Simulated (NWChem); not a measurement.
**Single-point calculation, with input and output: PF3**

The run: single-point calculation of PF3. Method and program: PBE/3-21G, RKS, dispersion D2 (NWChem 7.3.0).

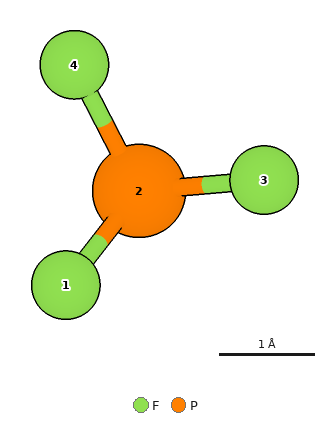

Figure 1. The structure as given in the input (ball-and-stick view, seen at a tilt; atoms are numbered from 1 in the order of the input). Bond lengths as drawn: F–P 1.57 Å.

Results in brief:

```tsv
quantity	value
outcome	converged
total energy	−637.090483 hartree
dispersion energy	−0.000613 hartree
basis functions	40
dipole moment	1.06 D
hardware	1 thread of Intel Xeon (Granite Rapids), 16 GiB of memory available, shared host
wall time	1.7 s
peak memory	0.12 GiB
```

Input:
```
start sp
title "F3P"
memory stack 880 mb heap 220 mb global 1100 mb

geometry units angstrom noautosym nocenter noautoz
   F     5.154790    1.686760   -0.676440
   P     4.114390    0.961000   -1.604140
   F     2.926250    1.971720   -1.412310
   F     3.634560   -0.120530   -0.569780
end

basis spherical bse
   * library 3-21G
end

dft
   xc xpbe96 cpbe96
   disp vdw 2
   grid fine
   convergence energy 1e-08
   maxiter 100
   mulliken
   noprint "final vectors analysis"
end

task dft energy
```

Launched with:
```bash
nwchem sp.nw > sp.out
```

The program's output:
```
Northwest Computational Chemistry Package (NWChem) 7.3.0
             --------------------------------------------------------

           Job information
           ---------------

    nwchem branch   = 7.3.0
    use scalapack   = T
    input           = sp.nw
    prefix          = sp.
    data base       = ./sp.db
    status          = startup
    nproc           =        1

           Memory information
           ------------------

    heap     =     28835840 doubles =      220.0 Mbytes
    stack    =    115343357 doubles =      880.0 Mbytes
    global   =    144179200 doubles =     1100.0 Mbytes (distinct from heap & stack)
    total    =    288358397 doubles =     2200.0 Mbytes
    verify   = yes
    hardfail = no

           Directory information
           ---------------------

  0 permanent = .
  0 scratch   = .

                                NWChem Input Module
                                -------------------

                                        F3P
                                        ---

 Scaling coordinates for geometry "geometry" by  1.889725989
 (inverse scale =  0.529177249)

                             Geometry "geometry" -> ""
                             -------------------------

 Output coordinates in angstroms (scale by  1.889725989 to convert to a.u.)

  No.       Tag          Charge          X              Y              Z
 ---- ---------------- ---------- -------------- -------------- --------------
    1 F                    9.0000     5.15479000     1.68676000    -0.67644000
    2 P                   15.0000     4.11439000     0.96100000    -1.60414000
    3 F                    9.0000     2.92625000     1.97172000    -1.41231000
    4 F                    9.0000     3.63456000    -0.12053000    -0.56978000

      Atomic Mass
      -----------

      F                 18.998400
      P                 30.973760

 Effective nuclear repulsion energy (a.u.)     190.7623840932

            Nuclear Dipole moment (a.u.)
            ----------------------------
        X                 Y               Z
 ---------------- ---------------- ----------------
   315.8795097786    87.4122046771   -90.6858148016

            XYZ format geometry
            -------------------
     4
 geometry
 F                     5.15479000     1.68676000    -0.67644000
 P                     4.11439000     0.96100000    -1.60414000
 F                     2.92625000     1.97172000    -1.41231000
 F                     3.63456000    -0.12053000    -0.56978000

 ==============================================================================
                                internuclear distances
 ------------------------------------------------------------------------------
       center one      |      center two      | atomic units |  angstroms
 ------------------------------------------------------------------------------
    2 P                |   1 F                |     2.96981  |     1.57156
    3 F                |   2 P                |     2.96996  |     1.57163
    4 F                |   2 P                |     2.96984  |     1.57157
 ------------------------------------------------------------------------------
                         number of included internuclear distances:          3
 ==============================================================================

 ==============================================================================
                                 internuclear angles
 ------------------------------------------------------------------------------
        center 1       |       center 2       |       center 3       |  degrees
 ------------------------------------------------------------------------------
    1 F                |   2 P                |   3 F                |    97.55
    1 F                |   2 P                |   4 F                |    97.55
    3 F                |   2 P                |   4 F                |    97.55
 ------------------------------------------------------------------------------
                            number of included internuclear angles:          3
 ==============================================================================

 Summary of "ao basis" -> "" (spherical)
 ------------------------------------------------------------------------------
       Tag                 Description            Shells   Functions and Types
 ---------------- ------------------------------  ------  ---------------------
 *                           3-21G                    on all atoms

  pbe96 is a nonlocal functional; adding pw91lda local functional.

                                 NWChem DFT Module
                                 -----------------

                                        F3P

                      Basis "ao basis" -> "ao basis" (spherical)
                      -----
  [basis functions not shown]

 Summary of "ao basis" -> "ao basis" (spherical)
 ------------------------------------------------------------------------------
       Tag                 Description            Shells   Functions and Types
 ---------------- ------------------------------  ------  ---------------------
 F                           3-21G                   5        9   3s2p
 P                           3-21G                   7       13   4s3p

 Summary of "ao basis" -> "ao basis" (spherical)
 ------------------------------------------------------------------------------
       Tag                 Description            Shells   Functions and Types
 ---------------- ------------------------------  ------  ---------------------
 F                           3-21G                   5        9   3s2p
 P                           3-21G                   7       13   4s3p

  Caching 1-el integrals
  itol2e modified to match energy
  convergence criterion.
  tol_rho modified to match energy
  convergence criterion.

            General Information
            -------------------
          SCF calculation type: DFT
          Wavefunction type:  closed shell.
          No. of atoms     :     4
          No. of electrons :    42
           Alpha electrons :    21
            Beta electrons :    21
          Charge           :     0
          Spin multiplicity:     1
          Use of symmetry is: off; symmetry adaption is: off
          Maximum number of iterations: 100
          AO basis - number of functions:    40
                     number of shells:    22
          Convergence on energy requested:  1.00D-08
          Convergence on density requested:  1.00D-05
          Convergence on gradient requested:  5.00D-04

              XC Information
              --------------
          PerdewBurkeErnzerhof Exchange Functional  1.000
            Perdew 1991 LDA Correlation Functional  1.000 local
           PerdewBurkeErnz. Correlation Functional  1.000 non-local

             Grid Information
             ----------------
          Grid used for XC integration:  fine
          Radial quadrature: Mura-Knowles
          Angular quadrature: Lebedev.
          Tag              B.-S. Rad. Rad. Pts. Rad. Cut. Ang. Pts.
          ---              ---------- --------- --------- ---------
          F                   0.50       70           6.0       590
          P                   1.00      123           5.0       770
          Grid pruning is: on
          Number of quadrature shells:   333
          Spatial weights used:  Erf1

          Convergence Information
          -----------------------
          Convergence aids based upon iterative change in
          total energy or number of iterations.
          Levelshifting, if invoked, occurs when the
          HOMO/LUMO gap drops below (HL_TOL):  1.00D-02
          DIIS, if invoked, will attempt to extrapolate
          using up to (NFOCK): 10 stored Fock matrices.

                    Damping( 0%)  Levelshifting(0.5)       DIIS
                  --------------- ------------------- ---------------
          dE  on:    start            ASAP                start
          dE off:    2 iters        100 iters           100 iters

      Screening Tolerance Information
      -------------------------------
          Density screening/tol_rho:  1.00D-11
          AO Gaussian exp screening on grid/accAOfunc:  18
          CD Gaussian exp screening on grid/accCDfunc:  20
          XC Gaussian exp screening on grid/accXCfunc:  20
          Schwarz screening/accCoul:  1.00D-09

      Dispersion Parameters
      ---------------------

          s6 scale factor :        0.750000000000
              vdW contrib :       -0.000612781945

      Superposition of Atomic Density Guess
      -------------------------------------

 Sum of atomic energies:        -635.51321041

      Non-variational initial energy
      ------------------------------

 Total energy =    -636.088720
 1-e energy   =   -1265.960439
 2-e energy   =     439.109335
 HOMO         =      -0.312317
 LUMO         =       0.123634

   Time after variat. SCF:      0.0

     ---------------------------------------------
      Total Density - Mulliken Population Analysis
     ---------------------------------------------

    Atom       Charge   Shell Charges
 -----------   ------   -------------------------------------------------------
    1 F    9     9.61   1.98  0.45  2.59  1.51  3.07
    2 P   15    13.18   2.00  1.97  5.85  0.81  1.08  0.88  0.59
    3 F    9     9.61   1.98  0.45  2.59  1.51  3.07
    4 F    9     9.61   1.98  0.45  2.59  1.51  3.07
   Time prior to 1st pass:      0.0

 Grid_pts file          = ./sp.gridpts.0
 Record size in doubles =  12289        No. of grid_pts per rec  =   3070
 Max. records in memory =     93        Max. recs in file   = *********

           Memory utilization after 1st SCF pass:
           Heap Space remaining (MW):        0.00                  12
          Stack Space remaining (MW):      115.34           115342980

   convergence    iter        energy       DeltaE   RMS-Dens  Diis-err    time
 ---------------- ----- ----------------- --------- --------- ---------  ------
 d= 0,ls=0.0,diis     1   -636.9453745090 -8.28D+02  4.75D-02  1.18D+00     0.2
 d= 0,ls=0.0,diis     2   -636.7878960187  1.57D-01  2.61D-02  3.14D+00     0.3
 d= 0,ls=0.0,diis     3   -637.0887814511 -3.01D-01  2.64D-03  2.68D-02     0.4
 d= 0,ls=0.0,diis     4   -637.0901572474 -1.38D-03  1.29D-03  2.08D-03     0.6
 d= 0,ls=0.0,diis     5   -637.0904826403 -3.25D-04  5.04D-05  4.18D-06     0.7
 d= 0,ls=0.0,diis     6   -637.0904829086 -2.68D-07  1.53D-05  6.37D-07     0.8
 d= 0,ls=0.0,diis     7   -637.0904829476 -3.90D-08  5.49D-06  1.74D-07     1.0
 d= 0,ls=0.0,diis     8   -637.0904829622 -1.47D-08  1.51D-07  5.67D-11     1.1
 d= 0,ls=0.0,diis     9   -637.0904829622 -6.14D-12  1.67D-08  4.05D-13     1.2

         Total DFT energy =     -637.090482962241
      One electron energy =    -1264.995355073339
           Coulomb energy =      491.361078046171
    Exchange-Corr. energy =      -54.217977246316
 Nuclear repulsion energy =      190.762384093188

    Dispersion correction =       -0.000612781945

 Numeric. integr. density =       41.999999699062

     Total iterative time =      1.2s

     ---------------------------------------------
      Total Density - Mulliken Population Analysis
     ---------------------------------------------

    Atom       Charge   Shell Charges
 -----------   ------   -------------------------------------------------------
    1 F    9     9.36   1.98  0.45  2.49  1.55  2.89
    2 P   15    13.93   2.00  1.96  5.85  0.99  1.67  0.77  0.69
    3 F    9     9.36   1.98  0.45  2.49  1.55  2.89
    4 F    9     9.36   1.98  0.45  2.49  1.55  2.89

     -------------------------------------------
      Total Density - Lowdin Population Analysis
     -------------------------------------------

    Atom       Charge   Shell Charges
 -----------   ------   -------------------------------------------------------
    1 F    9     9.25   1.98  0.62  2.49  1.24  2.93
    2 P   15    14.24   2.00  1.96  5.77  0.88  1.66  0.86  1.12
    3 F    9     9.25   1.98  0.62  2.49  1.24  2.93
    4 F    9     9.25   1.98  0.62  2.49  1.24  2.93

 center of mass
 --------------
 x =   7.51894671 y =   2.08332396 z =  -2.15234244

 moments of inertia (a.u.)
 ------------------
         243.612772669912         -10.985564638080         -36.152137066977
         -10.985564638080         244.558510305007          37.733763043585
         -36.152137066977          37.733763043585         357.176693822403

     Multipole analysis of the density
     ---------------------------------

     L   x y z        total         alpha         beta         nuclear
     -   - - -        -----         -----         ----         -------
     0   0 0 0     -0.000000    -21.000000    -21.000000     42.000000

     1   1 0 0      0.111662   -157.883924   -157.883924    315.879510
     1   0 1 0     -0.116489    -43.764347    -43.764347     87.412205
     1   0 0 1     -0.382983     45.151416     45.151416    -90.685815

     2   2 0 0    -18.989769  -1239.773865  -1239.773865   2460.557961
     2   1 1 0     -0.724605   -331.664265   -331.664265    662.603924
     2   1 0 1     -3.387940    330.800801    330.800801   -664.989542
     2   0 2 0    -21.147267   -143.737039   -143.737039    266.326812
     2   0 1 1     -0.267450    103.135463    103.135463   -206.538376
     2   0 0 2    -18.178628   -122.632260   -122.632260    227.085893

 Task  times  cpu:        1.2s     wall:        1.2s
 Total times  cpu:        1.2s     wall:        1.2s
```

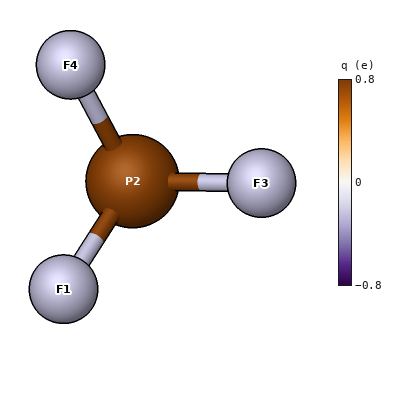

Figure 2. Löwdin charges, as the colour of each atom (ball-and-stick view, seen at a tilt; atoms are numbered from 1 in the order of the input). By element: F −0.25 and P +0.76 e.
